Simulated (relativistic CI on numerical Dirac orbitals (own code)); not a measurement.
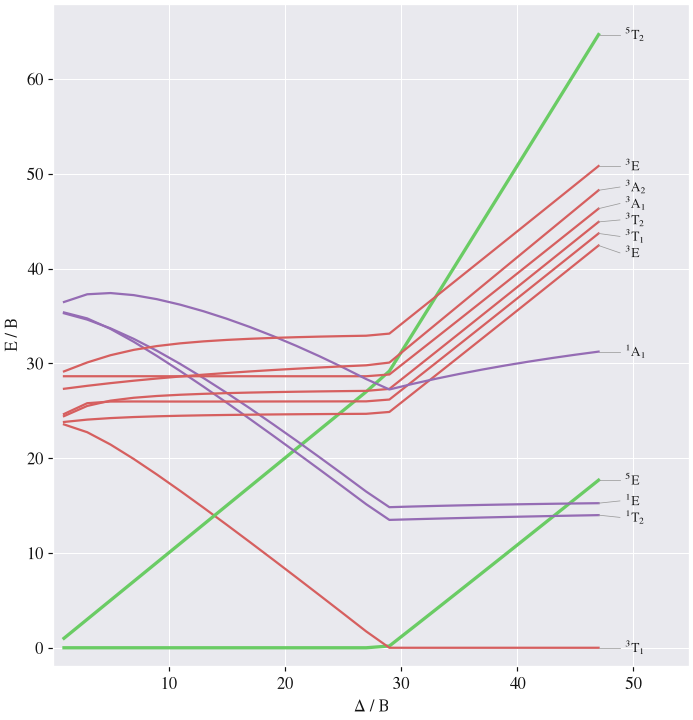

Energies of the terms of d⁴ in an octahedral field as Δ is swept, with B = 890 cm⁻¹, C = 4,370 cm⁻¹. Parametric ligand-field model of a d shell (Racah B and C, crystal field, no spin-orbit coupling), computed by exact diagonalisation. Parity subscripts are left off.

Q: Where does the ground state change, and which bands are spin-allowed?

A: The ground state changes: ⁵E from Δ/B = 1.00, then ³T₁ from Δ/B = 29.0. This is a change of spin, from S = 2.0 to S = 1.0, between Δ/B = 27.0 and Δ/B = 29.0. At Δ/B = 29.0 the lowest spin-allowed transitions from ³T₁ go to ³E at 22,100 cm⁻¹ (452 nm), ³T₁ at 23,300 cm⁻¹ (429 nm) and ³T₂ at 24,300 cm⁻¹ (412 nm).
